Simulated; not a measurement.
**C3H7AsSi: vertical energies of changing the electron count from a Python script**

Wanted for C3H7AsSi: vertical energies of changing the electron count. SMILES: CC#C[SiH2][AsH2].

Computed with an electronic-structure code through its Python package. Level of theory: Hartree-Fock/def2-TZVP.

## 1. The structure

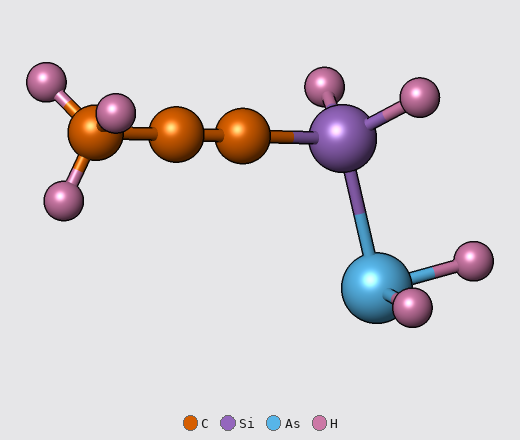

The structure that the script starts from, seen from a chosen angle (carbon orange, silicon purple, arsenic blue, hydrogen pink).

No structure file is read: the coordinates are typed or built in the script.

## 2. Script

File ip_c3h7assi.py:

```python
"""Vertical ionisation energy of C3H7AsSi."""

import dft as az


def energy_of(molecule, charge=0, unpaired=0):
    calc = (
        molecule.calculation()
        .basis(gaussian="def2-TZVP")
        .functional("HF")
    )
    if charge:
        calc = calc.charge(charge)
    if unpaired:
        calc = calc.spin("collinear", total=unpaired)
    report = calc.run(threads=1).report
    if report["published_state_doubts"]:
        print("  doubts:", report["published_state_doubts"])
    return report["free_energy_ev"]

GEOMETRY = """
C     2.78040    0.67130    0.38310
C     1.42520    0.13090    0.27670
C     0.30870   -0.31390    0.18890
Si   -1.37350   -0.98200    0.05510
As   -2.55870    0.23530   -1.52490
H     2.96030    1.38480   -0.44720
H     2.89400    1.19710    1.35340
H     3.51510   -0.15790    0.32360
H    -1.31070   -2.39200   -0.35670
H    -2.04640   -0.87830    1.35830
H    -3.92080   -0.36210   -1.04230
H    -2.67340    1.46660   -0.56790
"""


def main() -> None:
    molecule = az.Crystal.molecule()
    for line in GEOMETRY.strip().splitlines():
        symbol, *xyz = line.split()
        molecule = molecule.atom(symbol, [float(v) for v in xyz])

    # delta-SCF style differences, no relaxation
    parent = energy_of(molecule, 0, 0)
    cation = energy_of(molecule, 1, 1)
    print(f"E(N)   = {parent:.5f} eV")
    print(f"E(N-1) = {cation:.5f} eV  (1 unpaired)")
    print(f"vertical ionisation energy {cation - parent:.3f} eV")


if __name__ == "__main__":
    main()
```

## 3. The calls as engine input

The package turns the script's settings into the engine's input (first run):

```yaml
crystal:
  periodic: [false, false, false]
  atoms:
    - { symbol: C, position_ang: [2.7804, 0.6713, 0.3831] }
    - { symbol: C, position_ang: [1.4252, 0.1309, 0.2767] }
    - { symbol: C, position_ang: [0.3087, -0.3139, 0.1889] }
    - { symbol: Si, position_ang: [-1.3735, -0.982, 0.0551] }
    - { symbol: As, position_ang: [-2.5587, 0.2353, -1.5249] }
    - { symbol: H, position_ang: [2.9603, 1.3848, -0.4472] }
    - { symbol: H, position_ang: [2.894, 1.1971, 1.3534] }
    - { symbol: H, position_ang: [3.5151, -0.1579, 0.3236] }
    - { symbol: H, position_ang: [-1.3107, -2.392, -0.3567] }
    - { symbol: H, position_ang: [-2.0464, -0.8783, 1.3583] }
    - { symbol: H, position_ang: [-3.9208, -0.3621, -1.0423] }
    - { symbol: H, position_ang: [-2.6734, 1.4666, -0.5679] }
basis:
  gaussian:
    orbitals: def2-TZVP
hamiltonian:
  xc: hf
```

## 4. Launch

Started as:

```
$ python ip_c3h7assi.py
```

What it wrote:

```text
E(N)   = -71860.49110 eV
E(N-1) = -71852.04355 eV  (1 unpaired)
vertical ionisation energy 8.448 eV
```

It took 2.6 min on 1 thread of Arm Neoverse V1, shared host; peak memory 1.2 GiB.

## 5. Inputs of later runs

The engine's inputs for the other runs:

Run 2, against run 1:

```diff
@@ -20,0 +21,4 @@
+magnetization:
+  spin_polarized: true
+  initial_magnetization: 1.0
+total_charge: 1.0
```

## 6. What each run gave

One row for each of the 2 runs:

| run | system | unpaired or total moment | energy (eV) | <S²> | SCF cycles | CPU time (s) |
| --- | --- | --- | --- | --- | --- | --- |
| 1 | C3H7AsSi | not set | -71860.4911 | 0.00 | 17 | 12 |
| 2 | C3H7AsSi, charge +1 | 1 | -71852.0436 | 0.77 | 194 | 140 |

Totals carry meaning only in balanced differences at one level of theory.

## 7. Outcome

```
                  quantity     value
vertical ionisation energy  8.448 eV
             runs compared         2
```

In words: The ionisation energy is a difference of two total energies at the neutral geometry. At this unrelaxed geometry removing an electron costs 8.45 eV. Notes:
- The geometry is a force-field or estimated start, not a minimum of this method, and the basis set is short of its limit. All parts are taken at fixed geometry, without zero-point energy. At an unrelaxed start these energies can be a whole eV from those at the minimum, and a small affinity can change sign.
